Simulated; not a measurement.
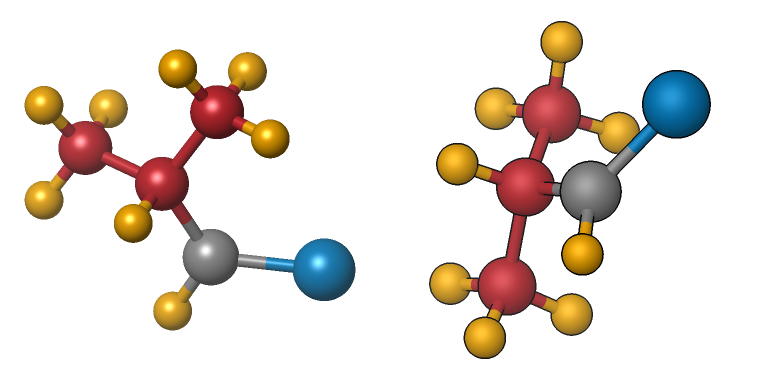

The same structure drawn twice, from different directions. Colours: carbon red, boron grey, chlorine blue, hydrogen orange.

The computed structure is the end point of a PBE-D4/def2-SVP optimisation. No frequency run is at hand to confirm it as a minimum.

What does the picture show?

Formula C3H8BCl. SMILES: `CC(C)BCl`. It has no ring. Among its groups: B–H bond. This geometry has C1 symmetry. Coordination: 3 C tetrahedral; 1 B trigonal planar.

Timing: a run of the calculation behind this (13 atoms in its input) took 19 s (wall time) on 4 threads of Arm Neoverse V1. The host was shared, and the program was a development build.
